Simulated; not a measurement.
# CaB12: one candidate of a structure search

The task: take a trial cell of CaB12 to zero force and stress.

Program: an electronic-structure code. Level of theory: DFT PBE, scalar-relativistic, plane waves, PAW. These are calculated values, not measurements.

1 further run of the same task is left out (it didn't finish).

### 1 Starting point

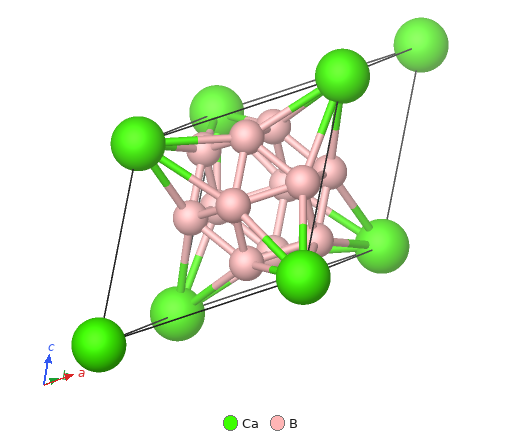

The starting structure, seen slightly off an axis (calcium green, boron pink). Atoms on the faces are drawn again on the opposite ones.

Coordinates:

```cif
data_structure
_symmetry_space_group_name_H-M 'P 1'
_symmetry_Int_Tables_number 1
_cell_length_a 5.3498
_cell_length_b 5.3498
_cell_length_c 5.3498
_cell_angle_alpha 60.000
_cell_angle_beta 60.000
_cell_angle_gamma 60.000
_cell_volume 108.27
loop_
_atom_site_label
_atom_site_type_symbol
_atom_site_fract_x
_atom_site_fract_y
_atom_site_fract_z
_atom_site_occupancy
Ca1 Ca 0.00000 0.00000 0.00000 1
B1 B 0.83962 0.50000 0.50000 1
B2 B 0.83962 0.50000 0.16038 1
B3 B 0.50000 0.83962 0.16038 1
B4 B 0.50000 0.83962 0.50000 1
B5 B 0.16038 0.50000 0.50000 1
B6 B 0.50000 0.16038 0.50000 1
B7 B 0.50000 0.16038 0.83962 1
B8 B 0.16038 0.50000 0.83962 1
B9 B 0.16038 0.83962 0.50000 1
B10 B 0.50000 0.50000 0.83962 1
B11 B 0.50000 0.50000 0.16038 1
B12 B 0.83962 0.16038 0.50000 1
```

Recipe of the guess: species swapped into a database cell of ZrB12 (Fm-3m, No. 225), with Ca on the Zr sites. The dimensions are guesses.

### 2 The guess as it stands, on a coarse mesh

input.yaml

```yaml
crystal:
  lattice:
    - [0.0, 3.78286054, 3.78286054]
    - [3.78286054, 0.0, 3.78286054]
    - [3.78286054, 3.78286054, 0.0]
  atoms:
    - { symbol: Ca, position: [0.0, 0.0, 0.0] }
    - { symbol: B, position: [0.83961999, 0.5, 0.5] }
    - { symbol: B, position: [0.83961999, 0.5, 0.16038001] }
    - { symbol: B, position: [0.5, 0.83961999, 0.16038001] }
    - { symbol: B, position: [0.5, 0.83961999, 0.5] }
    - { symbol: B, position: [0.16038001, 0.5, 0.5] }
    - { symbol: B, position: [0.5, 0.16038001, 0.5] }
    - { symbol: B, position: [0.5, 0.16038001, 0.83961999] }
    - { symbol: B, position: [0.16038001, 0.5, 0.83961999] }
    - { symbol: B, position: [0.16038001, 0.83961999, 0.5] }
    - { symbol: B, position: [0.5, 0.5, 0.83961999] }
    - { symbol: B, position: [0.5, 0.5, 0.16038001] }
    - { symbol: B, position: [0.83961999, 0.16038001, 0.5] }
basis:
  ecutwfc: 420
kpoints:
  mp_grid: { grid: [4, 4, 4] }
hamiltonian:
  xc: pbe
scf:
  occupations: { method: gaussian, width: 0.1 }
  lower_state_search: "off"
output:
  forces: true
  stress: true
  eigenvalues: true
```

Run with:

```sh
$ dft run input.yaml --threads 1 --pin off --max-ram 2048MiB --backend cpu --events-out ev --progress --plain --runs-dir out
```

Log (excerpt; [...] marks lines left out):

```text
Warning: RAYON_NUM_THREADS=1 ignored (pool sized by the plan → 1); use --threads N
[...]
Pseudopotentials: kind: paw
Pseudopotential: Ca, paw, valence charge 10, recommended cutoff 420 eV (normal), Ca.paw
Pseudopotential: B, paw, valence charge 3, recommended cutoff 420 eV (normal), B.paw
Functional definition: PBE
[...]
Crystal: 13 atoms, lattice volume = 108.266 Å³
Basis set: ecut = 420 eV, 2085 PW (Γ), exchange–correlation on 72×72×72 points (8 copies of the dense FFT grid, shifted against one another)
Bands: 36, of which v1, the nominal top of the filled ones, is band 23 counted from 1 (22 counted from 0)
Symmetry: 48 space group operations
Space group: Fm-3m (ITA 225), of the structure as read, at distance tolerance 4.8e-5 Å
k-points: 8 of 64
[...]
SCF iter   1: F=—  HF=-3689.346478 eV  |F-HF|=—  |Δ(HF+E_count)|=         —  Δρ=3.16e-3  dr2=1.64e-2  ethr=1.77e-3  ⟨swp⟩=7.4  Hψ=1497  notcnv=0  defer=8
[...]
SCF iter   7: F=-3689.342450 eV  HF=-3689.342450 eV  |F-HF|=8.71e-9  |Δ(HF+E_count)|=   4.91e-8  Δρ=1.97e-6  dr2=1.21e-8  ethr=2.17e-10  ⟨swp⟩=9.1  Hψ=1040  notcnv=0
[...]
SCF converged after 7 iterations
Free energy (F): -3689.342450 eV
[...]
E sigma→0 (E₀):  -3689.336167 eV
Entropy (-TS):   -0.012566 eV (-0.967 meV/atom)
Fermi energy:    8.519690 eV
[...]
--- Forces (eV/Å), atoms counted from 1 ---
  atom   1  Ca    -0.00000000     0.00000000    -0.00000000
  atom   2  B      0.00000000    -0.47519032    -0.47519032
  atom   3  B      0.47519032     0.00000000    -0.47519032
  atom   4  B     -0.00000000     0.47519032    -0.47519032
  atom   5  B     -0.47519032    -0.00000000    -0.47519032
  atom   6  B     -0.00000000     0.47519032     0.47519032
  atom   7  B      0.47519032     0.00000000     0.47519032
  atom   8  B      0.00000000    -0.47519032     0.47519032
[...]
--- Stress (GPa, compression-positive) ---
       -4.342432       0.000000       0.000000
        0.000000      -4.342432       0.000000
        0.000000       0.000000      -4.342432
  P = ⅓ Tr σ = -4.3424 GPa (-43.424 kbar)
--- Band table (eV; the first three rows and the last of 8) ---
[...]
```

Run time: 2.2 s. Hardware: 1 thread of Arm Neoverse V2, shared host; peak memory 0.33 GiB.

The probe gives pressure -4.3 GPa, largest force 0.67 eV/Å, gap on this mesh none (metal). A guess like this is first relaxed loosely on the coarse mesh.

### 3 Coarse relaxation

Edit input.yaml of step 2 so:

```diff
@@ -32 +32,6 @@
   eigenvalues: true
+relax:
+  adjacent_minimum: "off"
+  f_tol: 0.04
+  max_steps: 70
+  cell: { stress_tol: 0.4 }
```

Run with:

```sh
$ dft run input.yaml --threads 1 --pin off --max-ram 2048MiB --backend cpu --events-out ev --progress --plain --runs-dir out
```

Log:

```text
Warning: RAYON_NUM_THREADS=1 ignored (pool sized by the plan → 1); use --threads N
Engine: dft, aarch64-unknown-linux-gnu
Pseudopotentials: kind: paw
Pseudopotential: Ca, paw, valence charge 10, recommended cutoff 420 eV (normal), Ca.paw
Pseudopotential: B, paw, valence charge 3, recommended cutoff 420 eV (normal), B.paw
Functional definition: PBE
  parameter kappa = 0.804
  parameter beta = 0.06672455060314922
  exchange = pbe_x(kappa = kappa, mu = beta*pi^2/3)
  correlation = pbe_c(beta = beta)
Crystal: 13 atoms, lattice volume = 108.266 Å³
Basis set: ecut = 420 eV, 2085 PW (Γ), exchange–correlation on 72×72×72 points (8 copies of the dense FFT grid, shifted against one another)
Bands: 36, of which v1, the nominal top of the filled ones, is band 23 counted from 1 (22 counted from 0)
Symmetry: 48 space group operations
Space group: Fm-3m (ITA 225), of the structure as read, at distance tolerance 4.8e-5 Å
k-points: 8 of 64
Non-local potential: Ca, projectors of the file, l = 0: 3, l = 1: 2, l = 2: 2
Non-local potential: B, projectors of the file, l = 0: 2, l = 1: 2, l = 2: 1
PAW form: soft (Blöchl's): semilocal exchange-correlation on the pseudo side does not see the compensation charge
PAW one-centre angular grid: Ca, 110 points (default); XC on 64 Gauss nodes
PAW one-centre angular grid: B, 110 points (default); XC on 64 Gauss nodes
Initial density: superposition of atomic densities (neutral atoms: chi_scale 0, normalization atom), corrected by the library's trained network
Initial wavefunctions: pseudopotential atomic-orbital guess
Functional: x = pbe(κ = 0.804, μ = 0.2195149727645171), c = pbe(β = 0.06672455060314922)
SCF iter   1: F=—  HF=-3689.346479 eV  |F-HF|=—  |Δ(HF+E_count)|=         —  Δρ=3.16e-3  dr2=1.64e-2  ethr=1.77e-3  ⟨swp⟩=7.4  Hψ=1497  notcnv=0  defer=8
preconditioner: auto → Kerker (q_TF=auto, 2.366 Å⁻¹)  [metal: Δε(μ)=0.123 eV  Ē_g=12.699 eV  σ=0.100 eV  W_gap=0.48  n_scr=26 (ndim 8)  ℏωp=23.7 eV  f_vac=0.000  D(μ)=2.18/eV (n_scr^D=14)]
SCF iter   2: F=—  HF=-3689.344790 eV  |F-HF|=—  |Δ(HF+E_count)|=   1.69e-3  Δρ=2.08e-3  dr2=9.45e-3  ethr=3.56e-5  ⟨swp⟩=1.1  Hψ=354  notcnv=0  defer=9
preconditioner: auto → Resta (q_TF=auto, 2.366 Å⁻¹)  ε∞=4.5  [insulator: Δε(μ)=0.131 eV  Ē_g=12.693 eV  σ=0.100 eV  W_gap=0.51  n_scr=26 (ndim 8)  ℏωp=23.7 eV  f_vac=0.000  D(μ)=2.30/eV (n_scr^D=14)  ε∞_Penn≈4.5]
SCF iter   3: F=—  HF=-3689.342661 eV  |F-HF|=—  |Δ(HF+E_count)|=   2.13e-3  Δρ=6.73e-4  dr2=6.93e-4  ethr=2.05e-5  ⟨swp⟩=2.0  Hψ=393  notcnv=0  defer=9
SCF iter   4: F=—  HF=-3689.342438 eV  |F-HF|=—  |Δ(HF+E_count)|=   2.23e-4  Δρ=2.43e-4  dr2=6.70e-5  ethr=1.51e-6  ⟨swp⟩=2.0  Hψ=395  notcnv=0  defer=9
SCF iter   5: F=—  HF=-3689.342450 eV  |F-HF|=—  |Δ(HF+E_count)|=   1.13e-5  Δρ=3.46e-5  dr2=2.32e-6  ethr=1.46e-7  ⟨swp⟩=2.0  Hψ=415  notcnv=0  defer=9
SCF iter   6: F=—  HF=-3689.342450 eV  |F-HF|=—  |Δ(HF+E_count)|=   2.84e-7  Δρ=9.44e-6  dr2=2.71e-7  ethr=5.05e-9  ⟨swp⟩=2.8  Hψ=395  notcnv=0  defer=9
SCF iter   7: F=-3689.342450 eV  HF=-3689.342450 eV  |F-HF|=8.78e-9  |Δ(HF+E_count)|=   4.88e-8  Δρ=1.98e-6  dr2=1.21e-8  ethr=2.17e-10  ⟨swp⟩=9.9  Hψ=1338  notcnv=0
SCF 1 converged in 7 iterations: F = -3689.342450 eV  dr2 = 1.21e-8
relax step   1: F+E_penalty+E_count = -3689.34244995 eV  Δ(F+E_penalty+E_count) = +0.000e0 eV  max|allowed force component| = 4.752e-1 eV/Å  Δτ_max = 0.0000 Å  P = -4.342 GPa  Ω = 108.266 Å³  (7 SCF iters, dr2 threshold 1.00e-7 eV, accepted)
Crystal: 13 atoms, lattice volume = 107.075 Å³
Initial density: handed on by an earlier stage of this run
Initial wavefunctions: those handed on with the density
iter 1 solved again at ethr=3.33e-5 eV; its pass at ethr=3.10e-3 eV (dr2=1.53e-2 eV) is discarded
SCF iter   1: F=—  HF=-3689.421312 eV  |F-HF|=—  |Δ(HF+E_count)|=         —  Δρ=2.79e-3  dr2=1.56e-2  ethr=3.33e-5  ⟨swp⟩=1.6  Hψ=1104  notcnv=0
preconditioner: auto → Resta (q_TF=auto, 2.370 Å⁻¹)  ε∞=4.5  [insulator: Δε(μ)=0.144 eV  Ē_g=12.777 eV  σ=0.100 eV  W_gap=0.51  n_scr=26 (ndim 8)  ℏωp=23.8 eV  f_vac=0.000  D(μ)=2.16/eV (n_scr^D=14)  ε∞_Penn≈4.5]
SCF iter   2: F=—  HF=-3689.417141 eV  |F-HF|=—  |Δ(HF+E_count)|=   4.17e-3  Δρ=1.34e-3  dr2=3.08e-3  ethr=3.33e-5  ⟨swp⟩=2.0  Hψ=388  notcnv=0
SCF iter   3: F=—  HF=-3689.416173 eV  |F-HF|=—  |Δ(HF+E_count)|=   9.67e-4  Δρ=1.70e-4  dr2=3.63e-5  ethr=6.69e-6  ⟨swp⟩=2.0  Hψ=394  notcnv=0
SCF iter   4: F=—  HF=-3689.416204 eV  |F-HF|=—  |Δ(HF+E_count)|=   3.11e-5  Δρ=2.92e-5  dr2=1.23e-6  ethr=2.83e-9  ⟨swp⟩=6.6  Hψ=1501  notcnv=0
SCF iter   5: F=-3689.416205 eV  HF=-3689.416205 eV  |F-HF|=7.80e-8  |Δ(HF+E_count)|=   1.10e-6  Δρ=6.92e-6  dr2=5.78e-8  ethr=2.67e-9  ⟨swp⟩=2.1  Hψ=914  notcnv=0
SCF 2 converged in 5 iterations: F = -3689.416205 eV  dr2 = 5.78e-8
relax step   2: F+E_penalty+E_count = -3689.41620544 eV  Δ(F+E_penalty+E_count) = -7.376e-2 eV  max|allowed force component| = 2.758e-1 eV/Å  Δτ_max = 0.0074 Å  P = -2.132 GPa  Ω = 107.075 Å³  energy of the carried Pulay correction = +2.130e-3 eV  (5 SCF iters, dr2 threshold 1.30e-6 eV, accepted)
Crystal: 13 atoms, lattice volume = 106.109 Å³
iter 1 solved again at ethr=5.88e-5 eV; its pass at ethr=3.10e-3 eV (dr2=2.71e-2 eV) is discarded
SCF iter   1: F=—  HF=-3689.457798 eV  |F-HF|=—  |Δ(HF+E_count)|=         —  Δρ=3.80e-3  dr2=2.77e-2  ethr=5.88e-5  ⟨swp⟩=1.9  Hψ=1116  notcnv=0
preconditioner: auto → Resta (q_TF=auto, 2.374 Å⁻¹)  ε∞=4.5  [insulator: Δε(μ)=0.126 eV  Ē_g=12.858 eV  σ=0.100 eV  W_gap=0.50  n_scr=26 (ndim 8)  ℏωp=23.9 eV  f_vac=0.000  D(μ)=1.81/eV (n_scr^D=14)  ε∞_Penn≈4.5]
SCF iter   2: F=—  HF=-3689.450218 eV  |F-HF|=—  |Δ(HF+E_count)|=   7.58e-3  Δρ=1.79e-3  dr2=5.35e-3  ethr=5.88e-5  ⟨swp⟩=2.1  Hψ=403  notcnv=0
preconditioner: auto → Kerker (q_TF=auto, 2.374 Å⁻¹)  [metal: Δε(μ)=0.112 eV  Ē_g=12.850 eV  σ=0.100 eV  W_gap=0.45  n_scr=26 (ndim 8)  ℏωp=23.9 eV  f_vac=0.000  D(μ)=1.97/eV (n_scr^D=14)]
SCF iter   3: F=—  HF=-3689.448459 eV  |F-HF|=—  |Δ(HF+E_count)|=   1.76e-3  Δρ=2.18e-4  dr2=6.19e-5  ethr=1.16e-5  ⟨swp⟩=2.0  Hψ=398  notcnv=0
SCF iter   4: F=—  HF=-3689.448489 eV  |F-HF|=—  |Δ(HF+E_count)|=   2.99e-5  Δρ=4.40e-5  dr2=2.84e-6  ethr=1.35e-7  ⟨swp⟩=2.2  Hψ=398  notcnv=0
SCF iter   5: F=-3689.448490 eV  HF=-3689.448489 eV  |F-HF|=6.20e-8  |Δ(HF+E_count)|=   9.58e-7  Δρ=1.16e-5  dr2=2.17e-7  ethr=2.83e-9  ⟨swp⟩=7.8  Hψ=1313  notcnv=0
SCF 3 converged in 5 iterations: F = -3689.448490 eV  dr2 = 2.17e-7
relax step   3: F+E_penalty+E_count = -3689.44848956 eV  Δ(F+E_penalty+E_count) = -3.228e-2 eV  max|allowed force component| = 1.616e-2 eV/Å  Δτ_max = 0.0109 Å  P = -0.032 GPa  Ω = 106.109 Å³  energy of the carried Pulay correction = +3.875e-3 eV  (5 SCF iters, dr2 threshold 1.30e-6 eV, accepted)
Initial wavefunctions: pseudopotential atomic-orbital guess (no wavefunctions were taken with the density)
iter 1 solved again at ethr=8.16e-7 eV; its pass at ethr=3.10e-3 eV (dr2=3.75e-4 eV) is discarded
SCF iter   1: F=—  HF=-3689.445073 eV  |F-HF|=—  |Δ(HF+E_count)|=         —  Δρ=5.55e-5  dr2=5.76e-7  ethr=8.16e-7  ⟨swp⟩=3.2  Hψ=2204  notcnv=0
eigensolver tolerance schedule: the retry pair's looser diagonalisation over-reported the residual by 650.09 of it (diagonalisation noise at 0.21 of the residual, at the tolerance the schedule requests for it); recorded, not acted on — ethr = c·dr2/N_el stays at c = 1.0e-1
preconditioner: auto → Kerker (q_TF=auto, 2.374 Å⁻¹)  [metal: Δε(μ)=0.154 eV  Ē_g=12.856 eV  σ=0.100 eV  W_gap=0.49  n_scr=26 (ndim 8)  ℏωp=23.9 eV  f_vac=0.000  D(μ)=2.06/eV (n_scr^D=14)]
SCF iter   2: F=—  HF=-3689.445103 eV  |F-HF|=—  |Δ(HF+E_count)|=   3.00e-5  Δρ=3.06e-5  dr2=2.34e-7  ethr=1.25e-9  ⟨swp⟩=2.1  Hψ=461  notcnv=0
SCF iter   3: F=—  HF=-3689.445104 eV  |F-HF|=—  |Δ(HF+E_count)|=   6.15e-7  Δρ=3.06e-6  dr2=1.56e-8  ethr=5.08e-10  ⟨swp⟩=2.0  Hψ=428  notcnv=0
SCF iter   4: F=-3689.445104 eV  HF=-3689.445104 eV  |F-HF|=4.30e-10  |Δ(HF+E_count)|=   5.99e-9  Δρ=8.58e-7  dr2=1.26e-9  ethr=1.81e-11  ⟨swp⟩=6.6  Hψ=1140  notcnv=0
SCF 4 converged in 4 iterations: F = -3689.445104 eV  dr2 = 1.26e-9
relax step   4: F+E_penalty+E_count = -3689.44510377 eV  Δ(F+E_penalty+E_count) = +3.386e-3 eV  max|allowed force component| = 1.640e-2 eV/Å  Δτ_max = 0.0000 Å  P = -0.062 GPa  Ω = 106.109 Å³  stress off target by 6.25e-2 GPa  SCF on the basis re-selected at this cell (its energy is not comparable with the rows above)  (4 SCF iters)
basis re-selected at this cell: Δ(F+E_penalty+E_count) = +3.386e-3 eV, ΔP = -0.031 GPa vs the last step (what re-selecting the basis moved, of the pressure what is left beyond the Pulay correction that the steps carried, after the strain that the cell walked since its last selection, with what the two solves' SCF thresholds leave and, on support functions, any second-order correction that the steps lacked; it is no measure of the basis error at this ecutwfc). This SCF's stress stands 6.25e-2 GPa from its target on what of the cell is left free (relax.cell.stress_tol is 4.00e-1 GPa) and its largest allowed force component is 1.64e-2 eV/Å (relax.f_tol is 4.00e-2 eV/Å): within both
SCF converged after 4 iterations
Free energy (F): -3689.445104 eV
Harris-Foulkes:  -3689.445104 eV  (|F-HF|=4.30e-10)
Internal energy: -3689.434798 eV  (E = F + TS)
E sigma→0 (E₀):  -3689.439951 eV
Entropy (-TS):   -0.010306 eV (-0.793 meV/atom)
Fermi energy:    8.799942 eV
--- Per-component energies (eV) ---
  E_band       = 9.292395
  E_kinetic    = 867.644512
  E_local      = -876.307209  (includes V_loc(G=0)·N_el)
  E_nonlocal   = 203.241869
  E_hartree    = 271.922956
  E_xc         = -525.423719
  E_vxc        = -632.344565  (∫ρ·V_xc dr)
  E_paw        = -1801.767548  (= ΣΔE_a)
  E_vpaw       = -96.787648  (= ΣTr[D̂ρ^β])
  E_aug_tail   = -0.000039  (compensation charges beyond the density's cutoff)
  E_ewald      = -1828.745621
  E_smearing   = -0.010306  (= −TS)
  E_closure    = 0.000000  (closes the sum)
  Σ components = -3689.445104   (vs F -3689.445104, Δ=0.00e0)
--- Forces (eV/Å), atoms counted from 1 ---
  atom   1  Ca    -0.00000000    -0.00000000    -0.00000000
  atom   2  B     -0.00000000     0.01639518     0.01639518
  atom   3  B     -0.01639518     0.00000000     0.01639518
  atom   4  B      0.00000000    -0.01639518     0.01639518
  atom   5  B      0.01639518    -0.00000000     0.01639518
  atom   6  B      0.00000000    -0.01639518    -0.01639518
  atom   7  B     -0.01639518     0.00000000    -0.01639518
  atom   8  B     -0.00000000     0.01639518    -0.01639518
  atom   9  B      0.01639518     0.00000000    -0.01639518
  atom  10  B      0.01639518    -0.01639518     0.00000000
  atom  11  B      0.01639518     0.01639518    -0.00000000
  atom  12  B     -0.01639518    -0.01639518     0.00000000
  atom  13  B     -0.01639518     0.01639518    -0.00000000
  max |Σ_I F_I| component: 4.92e-18 eV/Å
--- Stress (GPa, compression-positive) ---
       -0.062461       0.000000       0.000000
        0.000000      -0.062461       0.000000
        0.000000       0.000000      -0.062461
  P = ⅓ Tr σ = -0.0625 GPa (-0.625 kbar)
--- Band table (eV; the first three rows and the last of 8) ---
  k-point 0: bands = ["-30.2115", "-11.3778", "-11.3778", "-11.3778", "-5.1869", "-0.1613", "-0.1613", "-0.1613", "1.4293", "1.4293", "1.4293", "2.0230", "2.7966", "2.9769", "2.9769", "5.4893", "5.4893", "5.4893", "8.3751", "8.3751", "8.3751", "8.9524", "8.9524", "12.7058", "12.7058", "12.7058", "14.7940", "14.7940", "14.7940", "15.3542", "15.3542", "15.3542", "15.4654", "15.4844", "15.4844", "15.4844"]
  k-point 1: bands = ["-30.2113", "-11.3926", "-11.3792", "-11.3792", "-4.8745", "-1.4917", "-0.4341", "-0.4341", "1.0773", "1.8034", "1.8034", "3.1444", "3.1444", "3.2253", "4.0475", "5.3397", "6.3025", "6.3025", "7.1132", "7.1132", "7.5834", "8.6948", "8.6948", "12.5716", "12.5716", "12.6284", "13.6608", "13.6608", "14.8723", "14.9135", "15.2570", "15.2570", "15.8507", "16.1431", "16.1431", "16.4840"]
  k-point 2: bands = ["-30.2112", "-11.4072", "-11.3807", "-11.3807", "-4.3964", "-2.5243", "-0.6284", "-0.6284", "0.8752", "1.8949", "1.8949", "3.9018", "4.3574", "4.3574", "4.9489", "4.9489", "5.4487", "5.7315", "6.2697", "7.6987", "7.6987", "8.5561", "8.5561", "11.4456", "11.4456", "12.5568", "13.0034", "13.0034", "13.8945", "14.9443", "15.0122", "15.1121", "15.1121", "16.7349", "17.2296", "17.2296"]
  k-point 7: bands = ["-30.2111", "-11.3950", "-11.3950", "-11.3881", "-4.1962", "-1.8710", "-1.8710", "-1.3238", "1.8405", "1.8405", "2.4518", "3.0202", "3.9861", "5.2339", "5.4778", "5.4778", "5.5495", "6.9572", "7.1315", "7.1315", "7.7340", "7.7487", "7.7487", "8.9874", "11.1035", "11.1035", "12.6588", "15.0555", "15.0555", "15.1124", "15.3436", "15.6929", "15.7620", "15.7620", "16.7088", "16.7088"]
--- Relaxed structure (3 steps of the walk, 3 accepted, 1 SCFs on fresh bases) ---
  F+E_penalty+E_count = -3689.44510377 eV   max|allowed force component| = 1.640e-2 eV/Å   (the final SCF, on the basis selected at the relaxed cell)
  cell:  # Å, volume = 106.1091 Å³
    - [4.139989776727665e-35, 3.7575744189478524, 3.7575744189478524]
    - [3.7575744189478524, 6.401061116325084e-34, 3.7575744189478524]
    - [3.7575744189478524, 3.7575744189478524, 2.165533113980625e-34]
  atoms:
    - { symbol: Ca, position: [1.8519355824834739e-19, -4.409370434484462e-20, -4.409370434484465e-20] }
    - { symbol: B, position: [0.8361965353979974, 0.5, 0.4999999999999999] }
    - { symbol: B, position: [0.8361965353979974, 0.49999999999999994, 0.16380346460200246] }
    - { symbol: B, position: [0.49999999999999994, 0.8361965353979974, 0.16380346460200246] }
    - { symbol: B, position: [0.5, 0.8361965353979974, 0.4999999999999999] }
    - { symbol: B, position: [0.16380346460200246, 0.5, 0.49999999999999994] }
    - { symbol: B, position: [0.5, 0.16380346460200246, 0.49999999999999994] }
    - { symbol: B, position: [0.49999999999999994, 0.1638034646020025, 0.8361965353979974] }
    - { symbol: B, position: [0.1638034646020025, 0.49999999999999994, 0.8361965353979974] }
    - { symbol: B, position: [0.1638034646020025, 0.8361965353979974, 0.5] }
    - { symbol: B, position: [0.5, 0.5, 0.8361965353979974] }
    - { symbol: B, position: [0.5, 0.5, 0.16380346460200246] }
    - { symbol: B, position: [0.8361965353979974, 0.1638034646020025, 0.5] }
```

Wall time 9.6 s (1 thread of Arm Neoverse V2, shared host); peak memory 0.35 GiB.

Step by step:

```
step  energy from step 1 (eV/cell)  largest force component (eV/Å)  pressure (GPa)  volume (Å³)
   1                        0.0000                          0.4752           -4.34       108.27
   2                       -0.0738                          0.2758           -2.13       107.08
   3                       -0.1060                          0.0162           -0.03       106.11
   4                       -0.1027                          0.0164           -0.06       106.11
```

Step 1 is the start. Step 4 repeats the geometry before it on a plane-wave basis chosen anew for that cell, so its energy need not be comparable with the rows above.

|  | before | after | change |
| --- | --- | --- | --- |
| a (Å) | 5.350 | 5.314 | -0.7 % |
| b (Å) | 5.350 | 5.314 | -0.7 % |
| c (Å) | 5.350 | 5.314 | -0.7 % |
| volume (Å³/atom) | 8.33 | 8.16 | -2.0 % |
| shortest distance (Å) | 1.716 | 1.741 | +1.5 % |
| space group (0.01 Å) | Fm-3m | Fm-3m | same |

The run keeps the 48 symmetry operations of the start, so it could not have lowered the symmetry.

(Part 1 of 2 ends here.)
